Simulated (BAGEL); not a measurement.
**HF/cc-pVDZ (density fitting with qzvpp-jkfit) run of C3H3ClN+ (SMILES C[c+]1nc1Cl)**

What is the vertical singlet–triplet gap of C3H3ClN+ at HF/cc-pVDZ (density fitting with qzvpp-jkfit)? 

Program for the calculation: BAGEL 1.2.2.

6 further runs of the same task are left out: 4 that didn't finish, 2 set aside as unsound or not needed.

## (1) The structure to begin with

The species is C3H3ClN+ (8 atoms), meant as a singlet with charge +1. SMILES: `C[c+]1nc1Cl`. The shape is that of a GFN2-xTB optimisation.

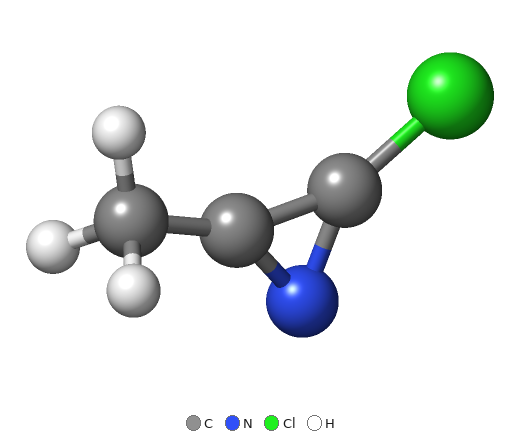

The structure, seen from a chosen angle (carbon grey, nitrogen blue, chlorine green, hydrogen white).

## (2) The energy at HF/cc-pVDZ (density fitting with qzvpp-jkfit)

File input.json:

```json
{ "bagel" : [

{
  "title" : "molecule",
  "basis" : "cc-pvdz.json",
  "df_basis" : "qzvpp-jkfit",
  "angstrom" : "true",
  "geometry" : [
    { "atom" : "C", "xyz" : [      -0.644300,      -0.730100,       0.642000 ] },
    { "atom" : "C", "xyz" : [       0.310650,       0.052230,      -0.051310 ] },
    { "atom" : "N", "xyz" : [       1.618920,       0.293500,      -0.243570 ] },
    { "atom" : "C", "xyz" : [       0.742990,       1.045730,      -0.933890 ] },
    { "atom" : "Cl", "xyz" : [       0.560350,       2.227350,      -2.000480 ] },
    { "atom" : "H", "xyz" : [      -0.507840,      -0.579460,       1.722780 ] },
    { "atom" : "H", "xyz" : [      -0.408370,      -1.794750,       0.508920 ] },
    { "atom" : "H", "xyz" : [      -1.672400,      -0.514500,       0.355550 ] }
  ]
},

{ "title" : "hf", "charge" : 1 },

{ "title" : "print", "file" : "orbitals.molden", "orbitals" : "true" }

]}
```

The basis set cc-pVDZ is read from a file made from the Basis Set Exchange's data (not shown).

Command:

```console
BAGEL_NUM_THREADS=1 BAGEL input.json > input.out
```

The log of the run:

```text
* using 1 threads per process

  ===============================================================
  ===============================================================

  *** Geometry ***

  { "atom" : "C", "xyz" : [     -1.217551,     -1.379689,      1.213204 ] },
  { "atom" : "C", "xyz" : [      0.587043,      0.098700,     -0.096962 ] },
  { "atom" : "N", "xyz" : [      3.059315,      0.554635,     -0.460281 ] },
  { "atom" : "C", "xyz" : [      1.404048,      1.976143,     -1.764796 ] },
  { "atom" : "Cl", "xyz" : [      1.058908,      4.209081,     -3.780359 ] },
  { "atom" : "H", "xyz" : [     -0.959679,     -1.095021,      3.255582 ] },
  { "atom" : "H", "xyz" : [     -0.771707,     -3.391586,      0.961719 ] },
  { "atom" : "H", "xyz" : [     -3.160378,     -0.972264,      0.671892 ] },

  Number of auxiliary basis functions:      484

  Since a DF basis is specified, we compute 2- and 3-index integrals:
    o Being stored without compression. Storage requirement is 0.031 GB

  Number of basis functions:       89
  Number of electrons      :       45

    * METHOD: MOLECULE                             0.22

  *** RHF ***

  === Nuclear Repulsion ===
   189.4285095231

      * DIIS with orbital gradients will be used.

  === RHF iteration (cc-pvdz.json) ===
      0       -628.80696600          0.01358542           0.08
      1       -628.90900026          0.00878792           0.07
      2       -628.95345912          0.00181742           0.07
      3       -628.95653374          0.00050375           0.07
      4       -628.95675242          0.00015045           0.07
      5       -628.95679289          0.00006295           0.07
      6       -628.95679997          0.00003260           0.07
      7       -628.95680150          0.00000983           0.07
      8       -628.95680165          0.00000348           0.07
      9       -628.95680167          0.00000115           0.07
     10       -628.95680167          0.00000035           0.07
     11       -628.95680167          0.00000014           0.07
     12       -628.95680167          0.00000006           0.07
     13       -628.95680167          0.00000003           0.07
     14       -628.95680167          0.00000001           0.07
    * SCF iteration converged.

    * Permanent dipole moment:
           (    0.864596,     0.727839,    -0.655754) a.u.

    * METHOD: HF                                   1.23

    * METHOD: PRINT                                0.01

  ===============================================================
```

Wall time 1.6 s (1 thread of Arm Neoverse V2, shared host); peak memory 0.12 GiB.

## (3) The triplet

File calc.json:

```json
{ "bagel": [

{
  "title": "molecule",
  "basis": "cc-pvdz.json",
  "df_basis": "qzvpp-jkfit",
  "angstrom": true,
  "geometry": [
    { "atom": "C", "xyz": [      -0.644300,      -0.730100,       0.642000 ] },
    { "atom": "C", "xyz": [       0.310650,       0.052230,      -0.051310 ] },
    { "atom": "N", "xyz": [       1.618920,       0.293500,      -0.243570 ] },
    { "atom": "C", "xyz": [       0.742990,       1.045730,      -0.933890 ] },
    { "atom": "Cl", "xyz": [       0.560350,       2.227350,      -2.000480 ] },
    { "atom": "H", "xyz": [      -0.507840,      -0.579460,       1.722780 ] },
    { "atom": "H", "xyz": [      -0.408370,      -1.794750,       0.508920 ] },
    { "atom": "H", "xyz": [      -1.672400,      -0.514500,       0.355550 ] }
  ]
},

{
  "title": "rohf",
  "charge": 1,
  "nopen": 2
},

{
  "title": "print",
  "file": "orbitals.molden",
  "orbitals": true
}

]}
```

The basis set cc-pVDZ is read from a file made from the Basis Set Exchange's data (not shown).

Command:

```console
BAGEL_NUM_THREADS=1 BAGEL calc.json > calc.out
```

The log of the run:

```text
* using 1 threads per process

  ===============================================================
  ===============================================================

  *** Geometry ***

  { "atom" : "C", "xyz" : [     -1.217551,     -1.379689,      1.213204 ] },
  { "atom" : "C", "xyz" : [      0.587043,      0.098700,     -0.096962 ] },
  { "atom" : "N", "xyz" : [      3.059315,      0.554635,     -0.460281 ] },
  { "atom" : "C", "xyz" : [      1.404048,      1.976143,     -1.764796 ] },
  { "atom" : "Cl", "xyz" : [      1.058908,      4.209081,     -3.780359 ] },
  { "atom" : "H", "xyz" : [     -0.959679,     -1.095021,      3.255582 ] },
  { "atom" : "H", "xyz" : [     -0.771707,     -3.391586,      0.961719 ] },
  { "atom" : "H", "xyz" : [     -3.160378,     -0.972264,      0.671892 ] },

  Number of auxiliary basis functions:      484

  Since a DF basis is specified, we compute 2- and 3-index integrals:
    o Being stored without compression. Storage requirement is 0.031 GB

  Number of basis functions:       89
  Number of electrons      :       45

    * METHOD: MOLECULE                             0.22

  *** Open-shell HF ***

  === Nuclear Repulsion ===
   189.4285095231

      * DIIS with orbital gradients will be used.

  === ROHF iteration (cc-pvdz.json) ===
      0       -628.62716151          0.02693227           0.14
      1       -628.73405077          0.01969344           0.15
      2       -628.76597636          0.01469185           0.14
      3       -628.80386040          0.00218340           0.15
      4       -628.80751356          0.00136531           0.15
      5       -628.80922385          0.00100869           0.14
      6       -628.81066515          0.00057207           0.15
      7       -628.81138348          0.00027451           0.14
      8       -628.81168552          0.00013504           0.15
      9       -628.81182302          0.00007960           0.15
     10       -628.81177868          0.00004131           0.15
     11       -628.81183594          0.00002016           0.15
     12       -628.81181853          0.00000788           0.15
     13       -628.81182579          0.00000403           0.15
     14       -628.81182598          0.00000313           0.14
     15       -628.81182593          0.00000188           0.15
     16       -628.81182559          0.00000105           0.15
     17       -628.81182593          0.00000061           0.15
     18       -628.81182593          0.00000038           0.15
     19       -628.81182615          0.00000021           0.15
     20       -628.81182616          0.00000015           0.15
     21       -628.81182622          0.00000009           0.15
     22       -628.81182622          0.00000006           0.14
     23       -628.81182622          0.00000004           0.15
     24       -628.81182622          0.00000003           0.15
     25       -628.81182622          0.00000002           0.14
     26       -628.81182622          0.00000001           0.15
     27       -628.81182622          0.00000001           0.14
    * SCF iteration converged.

    * S^2 (ROHF) is 2.0000

    * Permanent dipole moment:
           (    0.328955,     0.873066,    -0.790309) a.u.

    * METHOD: ROHF                                 4.25

    * METHOD: PRINT                                0.01

  ===============================================================
```

It took 4.8 s on 1 thread of Arm Neoverse V2, shared host; peak memory 0.12 GiB.

## (4) Summary of results

Level: HF/cc-pVDZ (density fitting with qzvpp-jkfit).

```
                                        quantity          value
                           singlet: total energy  -628.95680 Eh
                            singlet: HOMO energy      -18.08 eV
                            singlet: LUMO energy       -3.51 eV
                          singlet: HOMO–LUMO gap       14.57 eV
                           triplet: total energy  -628.81183 Eh
                                   triplet: ⟨S²⟩          2.000
vertical energy of the triplet above the singlet       3.945 eV
```

At this shape the triplet lies 3.94 eV (91 kcal/mol) above the singlet.
